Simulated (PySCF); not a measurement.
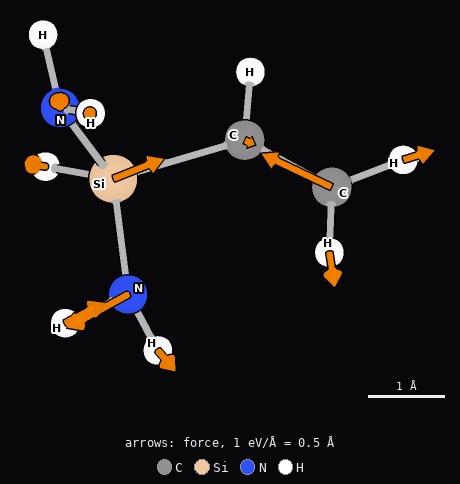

Starting geometry of C$_{2}$H$_{8}$N$_{2}$Si with the computed forces as orange arrows. A ball-and-stick model, seen at a tilt.

The start comes from GFN2-xTB. Its atoms were then displaced at random by about 0.01 Å.

The calculation used PBE0-D3(BJ)/def2-SVP geometry optimisation, gas phase in PySCF 2.14.0, density-fitted response routines. 

What follows when this structure is relaxed?

Answer. It isn't relaxed: the largest force vector, on an N atom, is 2.37 eV/Å. The final displacements have little in common with the starting forces (cosine between the two patterns 0.15). The energy falls by 4.46 kcal/mol in 10 geometry steps. An H atom moves most after the best rigid fit: 0.33 Å. Largest moves by element: H 0.33 Å, N 0.11 Å, C 0.08 Å, Si 0.05 Å. Some distances before and after: H–Si 1.443 → 1.501 Å, H–N 1.051 → 1.014 Å, C–Si 1.905 → 1.876 Å, C–H 1.069 → 1.096 Å. Among the angles between lasting bonds that change: H–N–H 107.5° → 111.4°, C–C–Si 126.5° → 123.4°, Si–N–H 115.8° → 118.4°. Among other motions, groups turn about N–Si by about 25°. Cost: 39 s on 1 thread of Intel(R) Xeon(R) Platinum 8488C, with other jobs on the host.
